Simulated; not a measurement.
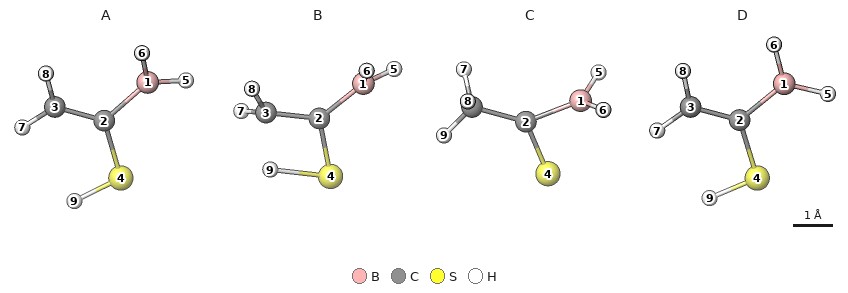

4 geometries from a converged minimum-energy path of C2H5BS, shuffled. Style: ball-and-stick. Shown at a tilt.

These are results of an electronic-structure code, RKS B3LYP-D4/6-31G*, not measurements. Settings: 5 movable images; climbing image; force threshold 0.03 eV/Å; iteration limit 60; starting path through a guess of the saddle point.

Question: Which of them lies highest in energy?

Answer: B. In order along the path, whose images run from 0 to 6: C (image 0, 0.0 kJ/mol), B (image 3, +267.2 kJ/mol), A (image 5, +44.2 kJ/mol), D (image 6, +37.8 kJ/mol). A hydrogen atom shifts from one atom to another. Breaking: C3–H9 (1.09 → 1.53 at the top → 2.75 Å). Forming: S4–H9 (2.96 → 1.70 at the top → 1.35 Å).

Cost: 5.4 min on 1 thread of Intel(R) Xeon(R) Platinum 8375C CPU @ 2.90GHz (Ice Lake) (shared host), peak memory 0.17 GiB.
